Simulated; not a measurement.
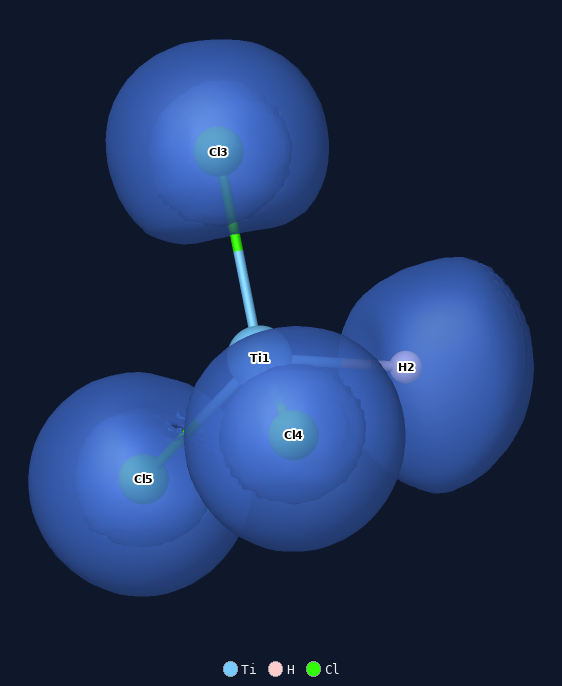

Figure. Cl3HTi (TiHCl3). Isosurface of the electron localisation function at 0.8 (blue), seen at an oblique angle. Only the valence region is drawn (cores and ρ < 0.01 e/Å³ removed).

Geometry: PBE0-D4/def2-SVP.

All numbers below come from RKS PBE0-D4/def2-TZVP.

Input

```
crystal:
  periodic: [false, false, false]
  atoms:
    - {symbol: Ti, position_ang: [-0.000299, 0.000492, -0.053511]}
    - {symbol: H, position_ang: [0.008411, -0.014672, 1.595961]}
    - {symbol: Cl, position_ang: [2.100989, 0.009938, -0.525217]}
    - {symbol: Cl, position_ang: [-1.058974, 1.823964, -0.491846]}
    - {symbol: Cl, position_ang: [-1.050127, -1.819722, -0.525386]}
basis:
  gaussian: {orbitals: def2-TZVP, initial_orbitals: start.molden}
hamiltonian: {xc: pbe0, dispersion: d4}
scf: {omitted_lower_state_checks: [starts]}
output: {orbitals: {seedname: orbitals}}
```

Launched as:

```sh
dft run in.yaml --threads 4 --pin off --events-out ev --progress --plain --max-ram 3916MiB
```

Where are the electrons localised?

At this value the surface marks out one region around a hydrogen nucleus and three regions wrapped around Cl (the valence shell of each).

Values along some short contacts:
Ti–Cl (2.15 Å): the ELF peaks at about 0.85 in the valence shell of Cl, 0.8 Å from its nucleus, and is about 0.45 at the midpoint. Ti–H (1.65 Å): the ELF climbs to about 1 towards the hydrogen.

Timing: the PBE0-D4/def2-TZVP single point behind this (5 atoms in its input) took 2.3 s of wall time on 4 threads of Arm Neoverse V2. The host was shared with other jobs. The program was a development build.
